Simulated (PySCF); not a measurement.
Geometry relaxation, with input and output: C$_{2}$H$_{6}$BeSi (charge +2) (part 1 of 2)

- system: C$_{2}$H$_{6}$BeSi, charge +2
- method: PBE0-D3(BJ)/def2-SVP geometry optimisation, gas phase (PySCF 2.14.0)

The run did not end well.

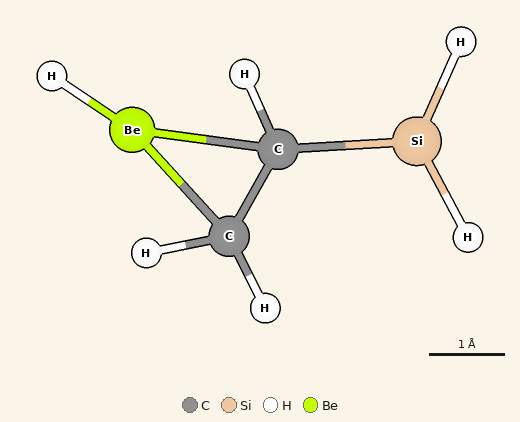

*The starting structure (ball-and-stick view, seen on its broad side). Sticks mark near contacts.*

**The input**
```
{"job": {"xc": "PBE0", "basis": "def2-SVP", "d3": "d3bj", "grid": 1, "kind": "geom"}, "charge": 2, "multiplicity": 1}
C      0.906579    -0.741654    -0.286484
C     -0.116747    -0.022393     0.225959
Si    -0.974111     1.337976    -0.747621
H      1.283142    -0.638978    -1.321278
H      1.556062    -1.541165     0.203024
H     -0.527951    -0.075954     1.283018
H      0.497942    -2.029649     2.658028
H     -0.437472     1.556495    -2.110571
H     -2.066883     2.061919    -0.061099
Be     0.475404    -1.445061     1.477611
```

The first line tells a small driver script what to run in PySCF; the rest is the geometry in Å.

Launched with:
```bash
OMP_NUM_THREADS=1 python <driver script> task.json out
```

**Log**
```
step   0  E = -382.79002126  max force = 0.003746
step   1  E = -382.79139250  max force = 0.004512
step   2  E = -382.79158721  max force = 0.002677
step   3  E = -382.79220672  max force = 0.006155
step   4  E = -382.79367645  max force = 0.016390
step   5  E = -382.79516222  max force = 0.014775
step   6  E = -382.79823753  max force = 0.009699
step   7  E = -382.79734435  max force = 0.013507
step   8  E = -382.79954829  max force = 0.008901
step   9  E = -382.79962262  max force = 0.009604
step  10  E = -382.80015707  max force = 0.002919
step  11  E = -382.80034083  max force = 0.002723
step  12  E = -382.80066626  max force = 0.004081
step  13  E = -382.80114477  max force = 0.004450
step  14  E = -382.80185229  max force = 0.005870
step  15  E = -382.80298015  max force = 0.007581
step  16  E = -382.80451658  max force = 0.007391
step  17  E = -382.80370896  max force = 0.011077
step  18  E = -382.80402837  max force = 0.010992
step  19  E = -382.80538191  max force = 0.005863
step  20  E = -382.80553452  max force = 0.004569
step  21  E = -382.80574083  max force = 0.002848
step  22  E = -382.80581105  max force = 0.002422
step  23  E = -382.80584274  max force = 0.002082
step  24  E = -382.80587550  max force = 0.001972
step  25  E = -382.80590523  max force = 0.002048
step  26  E = -382.80593061  max force = 0.002133
step  27  E = -382.80594743  max force = 0.002195
step  28  E = -382.80596032  max force = 0.002159
step  29  E = -382.80597792  max force = 0.002086
step  30  E = -382.80601261  max force = 0.001845
step  31  E = -382.80606856  max force = 0.001512
step  32  E = -382.80614072  max force = 0.001714
step  33  E = -382.80621694  max force = 0.001633
step  34  E = -382.80632468  max force = 0.002216
step  35  E = -382.80640040  max force = 0.006077
step  36  E = -382.80671698  max force = 0.007366
step  37  E = -382.80736300  max force = 0.010605
step  38  E = -382.81161875  max force = 0.011113
step  39  E = -382.72093594  max force = 0.087765
step  40  E = -382.79529505  max force = 0.039672
step  41  E = -382.81016652  max force = 0.023169
step  42  E = -382.81374224  max force = 0.013672
step  43  E = -382.81618131  max force = 0.010616
step  44  E = -382.81929090  max force = 0.015395
step  45  E = -382.82399874  max force = 0.018549
optimisation not converged
```

**Trajectory as extended XYZ (Å, eV, eV/Å), 46 frames, from step=0 to step=45**
```
10
Properties=species:S:1:pos:R:3:forces:R:3 step=0 energy=-10416.24703
C     0.9066   -0.7417   -0.2865    0.1023  -0.0140  -0.1034
C    -0.1168   -0.0224    0.2260   -0.0245   0.0677   0.1926
Si   -0.9741    1.3380   -0.7476   -0.0173  -0.0439  -0.0271
H     1.2831   -0.6390   -1.3213   -0.0493  -0.0338   0.1351
H     1.5561   -1.5412    0.2030   -0.0360   0.0754  -0.0396
H    -0.5280   -0.0760    1.2830    0.1064   0.0000  -0.1453
H     0.4979   -2.0297    2.6580   -0.0070   0.0165  -0.0232
H    -0.4375    1.5565   -2.1106   -0.0203   0.0038   0.0033
H    -2.0669    2.0619   -0.0611    0.0050   0.0020  -0.0061
Be    0.4754   -1.4451    1.4776   -0.0592  -0.0736   0.0136
10
Properties=species:S:1:pos:R:3:forces:R:3 step=1 energy=-10416.28435
C     0.9315   -0.6952   -0.2931    0.2320   0.0349   0.0258
C    -0.0719    0.0254    0.2584    0.0523  -0.0754   0.0890
Si   -1.0152    1.3196   -0.7179   -0.0870   0.0467  -0.0477
H     1.2515   -0.6244   -1.3485   -0.0957  -0.0750   0.0977
H     1.6314   -1.4423    0.2100   -0.0344   0.1098  -0.0589
H    -0.3837    0.0038    1.3444    0.0773   0.0591  -0.0531
H     0.4514   -2.1520    2.5696    0.0100  -0.0051   0.0577
H    -0.5711    1.4884   -2.1211   -0.0173  -0.0036   0.0145
H    -2.0748    2.0603    0.0016    0.0013   0.0025  -0.0087
Be    0.4473   -1.5232    1.4169   -0.1384  -0.0939  -0.1162
10
Properties=species:S:1:pos:R:3:forces:R:3 step=2 energy=-10416.28965
C     0.9391   -0.6970   -0.2908    0.1305   0.1051   0.0390
C    -0.0664    0.0256    0.2548    0.0423  -0.0191   0.0447
Si   -1.0208    1.3214   -0.7183   -0.0332  -0.0295  -0.0235
H     1.2563   -0.6339   -1.3434   -0.0716  -0.0548  -0.0377
H     1.6406   -1.4375    0.2106    0.0045   0.0546   0.0319
H    -0.3719    0.0128    1.3403    0.0630   0.0461   0.0100
H     0.4423   -2.1547    2.5711    0.0103   0.0203   0.0107
H    -0.5870    1.4913   -2.1235   -0.0094   0.0004  -0.0058
H    -2.0783    2.0602    0.0058    0.0013   0.0005   0.0039
Be    0.4425   -1.5277    1.4139   -0.1377  -0.1235  -0.0731
10
Properties=species:S:1:pos:R:3:forces:R:3 step=3 energy=-10416.30650
C     0.9671   -0.6963   -0.2861   -0.1699   0.3060   0.0937
C    -0.0428    0.0281    0.2471   -0.0175   0.1880  -0.0849
Si   -1.0369    1.3173   -0.7232    0.0524  -0.2015   0.0997
H     1.2568   -0.6563   -1.3384    0.0576  -0.1108  -0.3165
H     1.6684   -1.3999    0.2418    0.2389  -0.1021   0.1143
H    -0.3034    0.0456    1.3375   -0.0195   0.0734   0.1699
H     0.4037   -2.1694    2.5644    0.0206   0.0808  -0.1019
H    -0.6522    1.4901   -2.1398    0.0258  -0.0117  -0.0472
H    -2.0818    2.0516    0.0226    0.0022   0.0009   0.0250
Be    0.4173   -1.5503    1.3944   -0.1906  -0.2231   0.0478
10
Properties=species:S:1:pos:R:3:forces:R:3 step=4 energy=-10416.34650
C     1.0430   -0.6782   -0.2774   -0.5415   0.5112  -0.0326
C     0.0265    0.0519    0.2328   -0.1619   0.5357  -0.2172
Si   -1.0919    1.2962   -0.7168    0.2848  -0.4845   0.2586
H     1.2766   -0.7488   -1.3270    0.1408  -0.1709  -0.8428
H     1.7570   -1.2664    0.3218    0.6420  -0.3375   0.4448
H    -0.0680    0.1525    1.3333   -0.2021   0.2003   0.4489
H     0.2700   -2.2058    2.5149    0.0430   0.1598  -0.2986
H    -0.8391    1.4378   -2.1628    0.0462  -0.0178  -0.1145
H    -2.0913    2.0345    0.0843    0.0080  -0.0008   0.0618
Be    0.3134   -1.6133    1.3172   -0.2593  -0.3954   0.2915
10
Properties=species:S:1:pos:R:3:forces:R:3 step=5 energy=-10416.38693
C     1.0915   -0.6628   -0.2798   -0.4921   0.4101  -0.0082
C     0.0776    0.0746    0.2283   -0.3457   0.6708  -0.2042
Si   -1.1197    1.2694   -0.7019    0.3659  -0.4887   0.2475
H     1.2804   -0.8105   -1.3316    0.1613  -0.2230  -0.7597
H     1.8103   -1.1648    0.3852    0.6950  -0.3040   0.2779
H     0.0753    0.2336    1.3239   -0.2113   0.1959   0.4348
H     0.1820   -2.2235    2.4671    0.0355   0.1421  -0.3243
H    -0.9530    1.3778   -2.1632    0.0325  -0.0193  -0.1211
H    -2.0859    2.0153    0.1323    0.0110  -0.0008   0.0623
Be    0.2376   -1.6487    1.2599   -0.2521  -0.3833   0.3951
10
Properties=species:S:1:pos:R:3:forces:R:3 step=6 energy=-10416.47061
C     1.1255   -0.6195   -0.3002    0.4949  -0.2969   0.4034
C     0.1435    0.1314    0.2708   -0.4988   0.4802  -0.2850
Si   -1.1180    1.2109   -0.6607    0.0853  -0.1184  -0.0412
H     1.2449   -0.8785   -1.3691   -0.1842   0.1934   0.1077
H     1.9211   -1.0677    0.3604   -0.0591   0.0959  -0.2726
H     0.1590    0.3941    1.3591    0.2427  -0.2090  -0.0667
H     0.0759   -2.2471    2.3991   -0.0294  -0.0446  -0.0422
H    -1.0347    1.2435   -2.1392   -0.0024  -0.0137   0.0014
H    -2.0595    1.9732    0.1894    0.0073   0.0159  -0.0057
Be    0.1384   -1.6798    1.2108   -0.0563  -0.1027   0.2009
10
Properties=species:S:1:pos:R:3:forces:R:3 step=7 energy=-10416.44630
C     1.1499   -0.5640   -0.2738    0.5283  -0.6946  -0.5715
C     0.1714    0.1902    0.2992    0.2636  -0.1478   0.3572
Si   -1.1454    1.1598   -0.6522    0.0376   0.2309   0.1962
H     1.1752   -0.8736   -1.3421    0.0577   0.2006   0.3021
H     1.9872   -0.9674    0.3633   -0.1948   0.2109  -0.3858
H     0.4035    0.4238    1.3688   -0.5978   0.3563  -0.1229
H    -0.0049   -2.2738    2.3440   -0.0625  -0.1511   0.0809
H    -1.1157    1.0858   -2.1336    0.0017  -0.0779   0.0483
H    -2.0620    1.9748    0.1771   -0.0198  -0.0044  -0.0519
Be    0.0371   -1.6951    1.1695   -0.0140   0.0771   0.1474
10
Properties=species:S:1:pos:R:3:forces:R:3 step=8 energy=-10416.50628
C     1.1545   -0.5679   -0.2702   -0.0336  -0.2021  -0.4577
C     0.1569    0.1768    0.2967    0.2148  -0.0932   0.4073
Si   -1.1350    1.1578   -0.6586   -0.0418   0.0989  -0.1339
H     1.1474   -0.8319   -1.3474    0.1584   0.0733   0.2316
H     2.0083   -0.9902    0.3192   -0.1193   0.1905  -0.1092
H     0.2579    0.4625    1.3730   -0.0441  -0.0220  -0.1101
H     0.0400   -2.2916    2.3820   -0.0491  -0.1270   0.0767
H    -1.0573    1.0780   -2.1377   -0.0523  -0.0019   0.0380
H    -2.0741    1.9680    0.1502    0.0049   0.0001  -0.0307
Be    0.0978   -1.7010    1.2132   -0.0380   0.0833   0.0881
10
Properties=species:S:1:pos:R:3:forces:R:3 step=9 energy=-10416.50830
C     1.1306   -0.5695   -0.2995    0.1928   0.0649   0.4314
C     0.1655    0.1735    0.3232   -0.2708   0.0220  -0.4938
Si   -1.1162    1.1663   -0.6538   -0.0841   0.0134   0.0998
H     1.1569   -0.8295   -1.3671   -0.0923   0.0741  -0.0970
H     1.9788   -0.9610    0.2983    0.2018  -0.0980  -0.0605
H     0.2601    0.4537    1.3958    0.1353  -0.0533   0.0180
H     0.0370   -2.3180    2.3908   -0.0381  -0.0471  -0.0583
H    -1.0527    1.0625   -2.1293   -0.0010  -0.0087  -0.0116
H    -2.0570    1.9876    0.1389   -0.0010   0.0479  -0.0253
Be    0.0934   -1.7051    1.2231   -0.0425  -0.0152   0.1973
10
Properties=species:S:1:pos:R:3:forces:R:3 step=10 energy=-10416.52284
C     1.1400   -0.5650   -0.2849    0.0784   0.0302  -0.0187
C     0.1574    0.1748    0.3162    0.0038  -0.0902  -0.1168
Si   -1.1265    1.1652   -0.6582   -0.0244  -0.0089   0.0319
H     1.1547   -0.8144   -1.3578   -0.0272   0.0454  -0.0125
H     2.0021   -0.9698    0.2901    0.0372   0.0306   0.0162
H     0.2619    0.4527    1.3897    0.0259  -0.0029  -0.0057
H     0.0346   -2.3251    2.3979   -0.0353  -0.0596  -0.0339
H    -1.0572    1.0525   -2.1334   -0.0180  -0.0032   0.0000
H    -2.0655    1.9972    0.1264    0.0099   0.0252  -0.0105
Be    0.0949   -1.7076    1.2344   -0.0502   0.0334   0.1501
10
Properties=species:S:1:pos:R:3:forces:R:3 step=11 energy=-10416.52784
C     1.1563   -0.5612   -0.2815   -0.0570   0.1400  -0.0945
C     0.1610    0.1728    0.3078    0.0179  -0.0996   0.0571
Si   -1.1345    1.1547   -0.6587    0.0107  -0.0218  -0.0310
H     1.1551   -0.8088   -1.3555    0.0886  -0.0325   0.0331
H     2.0234   -0.9386    0.3045    0.0261   0.0077  -0.0672
H     0.2687    0.4639    1.3773    0.0148  -0.0016   0.0016
H     0.0186   -2.3400    2.3980   -0.0353  -0.0610  -0.0278
H    -1.0778    1.0293   -2.1336   -0.0297  -0.0009   0.0006
H    -2.0625    2.0027    0.1225    0.0173   0.0076   0.0034
Be    0.0882   -1.7143    1.2396   -0.0534   0.0620   0.1247
10
Properties=species:S:1:pos:R:3:forces:R:3 step=12 energy=-10416.53670
C     1.1670   -0.5483   -0.2805   -0.0007   0.1489  -0.2099
C     0.1639    0.1743    0.3113    0.0488  -0.1688   0.1310
Si   -1.1387    1.1424   -0.6583    0.0178  -0.0073  -0.0310
H     1.1617   -0.7921   -1.3551    0.0594  -0.0530   0.0183
H     2.0518   -0.9130    0.2852   -0.0247   0.0286   0.0006
H     0.2840    0.4737    1.3768   -0.0132   0.0194   0.0088
H    -0.0107   -2.3674    2.4040   -0.0323  -0.0586  -0.0283
H    -1.1016    0.9924   -2.1315   -0.0214  -0.0139   0.0029
H    -2.0529    2.0169    0.1099    0.0203  -0.0044   0.0182
Be    0.0716   -1.7185    1.2586   -0.0541   0.1090   0.0894
10
Properties=species:S:1:pos:R:3:forces:R:3 step=13 energy=-10416.54972
C     1.1833   -0.5308   -0.2871    0.1129   0.1524  -0.2060
C     0.1733    0.1747    0.3157   -0.0005  -0.2288   0.1137
Si   -1.1416    1.1254   -0.6530    0.0189  -0.0028  -0.0218
H     1.1806   -0.7801   -1.3600   -0.0159  -0.0448  -0.0079
H     2.0846   -0.8707    0.2641   -0.0340   0.0178   0.0519
H     0.3094    0.4869    1.3752   -0.0117   0.0289   0.0128
H    -0.0615   -2.3978    2.4051   -0.0303  -0.0511  -0.0392
H    -1.1348    0.9428   -2.1229   -0.0118  -0.0209   0.0028
H    -2.0379    2.0269    0.1049    0.0210  -0.0082   0.0291
Be    0.0408   -1.7170    1.2785   -0.0485   0.1576   0.0646
10
Properties=species:S:1:pos:R:3:forces:R:3 step=14 energy=-10416.56897
C     1.2089   -0.5064   -0.3013    0.2466   0.1322  -0.1217
C     0.1885    0.1704    0.3201   -0.0960  -0.3019   0.0460
Si   -1.1425    1.0970   -0.6454   -0.0043   0.0189   0.0161
H     1.2090   -0.7691   -1.3706   -0.0997  -0.0185  -0.0370
H     2.1271   -0.8091    0.2383   -0.0133  -0.0088   0.0792
H     0.3441    0.5010    1.3712    0.0064   0.0399   0.0082
H    -0.1392   -2.4256    2.4034   -0.0291  -0.0405  -0.0540
H    -1.1747    0.8830   -2.1104    0.0044  -0.0302  -0.0005
H    -2.0181    2.0210    0.1094    0.0160  -0.0062   0.0273
Be   -0.0068   -1.7016    1.3055   -0.0310   0.2150   0.0362
10
Properties=species:S:1:pos:R:3:forces:R:3 step=15 energy=-10416.59966
C     1.2513   -0.4707   -0.3252    0.3263   0.0768   0.0073
C     0.2107    0.1540    0.3241   -0.1863  -0.3898  -0.0282
Si   -1.1425    1.0491   -0.6321   -0.0290   0.0448   0.0609
H     1.2546   -0.7541   -1.3888   -0.1826   0.0262  -0.0707
H     2.1885   -0.7202    0.2019    0.0424  -0.0307   0.0988
H     0.3933    0.5112    1.3627    0.0256   0.0585  -0.0024
H    -0.2641   -2.4428    2.3945   -0.0311  -0.0229  -0.0716
H    -1.2156    0.8036   -2.0904    0.0158  -0.0313  -0.0054
H    -1.9973    1.9876    0.1285    0.0031  -0.0017   0.0121
Be   -0.0826   -1.6573    1.3451    0.0158   0.2701  -0.0009
10
Properties=species:S:1:pos:R:3:forces:R:3 step=16 energy=-10416.64147
C     1.3122   -0.4248   -0.3611    0.2560  -0.0774   0.2753
C     0.2386    0.1089    0.3314   -0.1959  -0.3801  -0.1953
Si   -1.1347    0.9715   -0.6139   -0.0885   0.0849   0.1217
H     1.3150   -0.7311   -1.4182   -0.2379   0.0981  -0.1062
H     2.2712   -0.6037    0.1492    0.1180  -0.0100   0.0922
H     0.4465    0.5047    1.3533    0.0731   0.0727  -0.0214
H    -0.4501   -2.4227    2.3723   -0.0434   0.0125  -0.0806
H    -1.2313    0.7212   -2.0696    0.0269  -0.0274  -0.0136
H    -1.9827    1.8948    0.1729   -0.0233   0.0072  -0.0250
Be   -0.1881   -1.5584    1.4041    0.1150   0.2194  -0.0470
10
Properties=species:S:1:pos:R:3:forces:R:3 step=17 energy=-10416.61949
C     1.3959   -0.3625   -0.3675   -0.5154  -0.3923  -0.1615
C     0.2753    0.0728    0.3440    0.5696  -0.3415   0.1088
Si   -1.1432    0.8725   -0.5813    0.0266   0.2313   0.0819
H     1.3558   -0.6945   -1.4183    0.0106   0.1164  -0.0551
H     2.3819   -0.4426    0.1110    0.1351   0.0511   0.0984
H     0.6053    0.4945    1.3246   -0.4731   0.2428   0.0793
H    -0.6995   -2.3981    2.2920   -0.0918   0.0337  -0.0541
H    -1.2787    0.5622   -2.0228    0.0191  -0.0450   0.0017
H    -1.9773    1.8163    0.1974   -0.0415  -0.0341  -0.0092
Be   -0.3192   -1.4601    1.4412    0.3609   0.1376  -0.0902
10
Properties=species:S:1:pos:R:3:forces:R:3 step=18 energy=-10416.62819
C     1.4128   -0.3844   -0.3771   -0.3470  -0.1219   0.5652
C     0.2876    0.0372    0.3328   -0.4292   0.2145  -0.1785
Si   -1.1218    0.8650   -0.5897   -0.0754  -0.0606  -0.1177
H     1.3436   -0.7160   -1.4269    0.1256   0.0792  -0.0033
H     2.3972   -0.4517    0.1182    0.0545   0.0060  -0.1080
H     0.4133    0.5320    1.3300    0.5074  -0.1137  -0.0197
H    -0.6558   -2.3643    2.2998   -0.0978   0.0258  -0.0149
H    -1.2276    0.6240   -2.0470    0.0011   0.0260  -0.0117
H    -1.9812    1.7500    0.2306   -0.0179  -0.0070  -0.0248
Be   -0.2718   -1.4313    1.4497    0.2787  -0.0484  -0.0866
10
Properties=species:S:1:pos:R:3:forces:R:3 step=19 energy=-10416.66502
C     1.3823   -0.3844   -0.3692   -0.0462  -0.2008   0.3015
C     0.2675    0.0534    0.3407   -0.0938   0.0478  -0.0889
Si   -1.1328    0.8907   -0.5929   -0.0115  -0.0467   0.0250
H     1.3513   -0.7013   -1.4245   -0.0414   0.0898  -0.0445
H     2.3662   -0.4744    0.1256   -0.0121   0.0118  -0.0353
H     0.4874    0.5019    1.3425    0.0688   0.0336  -0.0374
H    -0.6328   -2.3846    2.3003   -0.0826   0.0225  -0.0294
H    -1.2269    0.6112   -2.0443    0.0022   0.0219  -0.0049
H    -1.9952    1.7966    0.1995   -0.0176   0.0045  -0.0168
Be   -0.2709   -1.4487    1.4425    0.2343   0.0157  -0.0694
10
Properties=species:S:1:pos:R:3:forces:R:3 step=20 energy=-10416.66917
C     1.3643   -0.4105   -0.3499   -0.0123  -0.0495   0.0338
C     0.2602    0.0817    0.3287   -0.2349  -0.0523   0.1169
Si   -1.1417    0.9207   -0.6022   -0.0033  -0.0079  -0.0275
H     1.3266   -0.7235   -1.4071    0.0360   0.0277   0.0153
H     2.3363   -0.5301    0.1601    0.0188  -0.0276  -0.0366
H     0.4608    0.5283    1.3339    0.0848  -0.0127  -0.0195
H    -0.5442   -2.3972    2.3169   -0.0751  -0.0136  -0.0311
H    -1.2442    0.6537   -2.0555    0.0058   0.0021  -0.0015
H    -2.0000    1.8337    0.1869   -0.0043  -0.0110  -0.0018
Be   -0.2219   -1.4965    1.4086    0.1846   0.1448  -0.0481
10
Properties=species:S:1:pos:R:3:forces:R:3 step=21 energy=-10416.67478
C     1.3609   -0.4145   -0.3502    0.0313  -0.0804   0.0458
C     0.2560    0.0738    0.3322   -0.1060  -0.0043  -0.0026
Si   -1.1426    0.9168   -0.5999   -0.0122   0.0071  -0.0006
H     1.3371   -0.7221   -1.4093   -0.0233   0.0403   0.0019
H     2.3299   -0.5434    0.1627    0.0287  -0.0089  -0.0206
H     0.4759    0.5166    1.3355    0.0166   0.0090   0.0002
H    -0.5546   -2.3747    2.3053   -0.0733  -0.0076  -0.0355
H    -1.2258    0.6644   -2.0569    0.0010   0.0014  -0.0030
H    -2.0145    1.8113    0.1952   -0.0090  -0.0043  -0.0090
Be   -0.2261   -1.4679    1.4059    0.1465   0.0478   0.0233
10
Properties=species:S:1:pos:R:3:forces:R:3 step=22 energy=-10416.67670
C     1.3602   -0.4135   -0.3466   -0.0272  -0.0448  -0.0005
C     0.2533    0.0707    0.3384    0.0221   0.0229  -0.0278
Si   -1.1431    0.9105   -0.6008   -0.0098   0.0009   0.0122
H     1.3305   -0.7115   -1.4079   -0.0094   0.0145  -0.0080
H     2.3343   -0.5439    0.1565    0.0088  -0.0048   0.0087
H     0.4841    0.5155    1.3390   -0.0305   0.0141   0.0043
H    -0.5581   -2.3708    2.2998   -0.0708  -0.0028  -0.0352
H    -1.2111    0.6561   -2.0583   -0.0006   0.0018  -0.0025
H    -2.0280    1.7994    0.1858   -0.0070  -0.0015  -0.0040
Be   -0.2256   -1.4522    1.4143    0.1245  -0.0002   0.0529
10
Properties=species:S:1:pos:R:3:forces:R:3 step=23 energy=-10416.67756
C     1.3587   -0.4179   -0.3438   -0.0114   0.0013  -0.0094
C     0.2527    0.0719    0.3388    0.0210   0.0463  -0.0330
Si   -1.1444    0.9122   -0.6012    0.0046  -0.0198  -0.0035
H     1.3298   -0.7093   -1.4068   -0.0154  -0.0044  -0.0074
H     2.3329   -0.5554    0.1585   -0.0152  -0.0037   0.0146
H     0.4805    0.5188    1.3396   -0.0160  -0.0036   0.0029
H    -0.5528   -2.3685    2.2967   -0.0686  -0.0031  -0.0333
H    -1.2038    0.6600   -2.0596   -0.0046   0.0063  -0.0002
H    -2.0383    1.7949    0.1823   -0.0016  -0.0009   0.0020
Be   -0.2192   -1.4462    1.4157    0.1071  -0.0184   0.0673
```

Cost: the PBE0-D3(BJ)/def2-SVP geometry optimisation behind this (10 atoms in its input) lasted 81 s of wall time on one thread of Arm Neoverse V2, with a peak memory of 0.56 GiB. The host was shared, so the time is rough.
